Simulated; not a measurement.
# What relaxation does to 78SiO₂–12MgO–6K₂O–4TiO₂ (mol %) glass

A 78SiO₂–12MgO–6K₂O–4TiO₂ (mol %) glass at 2.44 g/cm³. 147 atoms were melted at 4000 K with the pair potential of Pedone and co-workers (2006) and cooled to 300 K at 50 K/ps. After that cell and atoms were relaxed with PBE. The plots compare the cell that the potential left with the relaxed one, as smoothed shares.

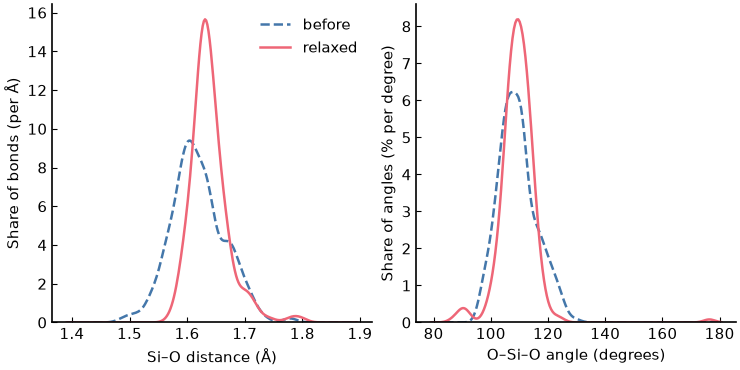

The mean Si–O bond goes from 1.619 to 1.639 Å, and its spread from 0.046 to 0.033 Å. The O–Si–O angles average 109.3° before and 109.4° after, with standard deviations of 6.5° and 6.7°. The relaxation frees 94 meV per atom; the start was a snapshot at 300 K, so about 39 meV of it is heat, and part of the first spread is thermal motion. One of the 40 Si atoms ends with another number of O neighbours.

Values given without a source come from calculations.

Run times and hardware (PBE, K6Mg6Ti2Si40O93, 147 atoms, k-mesh 1×1×1, cutoff 420 eV), all on 4 threads of Arm Neoverse N1, shared host:

| run | wall time |
| --- | --- |
| SCF | 64 s |
| cell relaxation | 32 min |
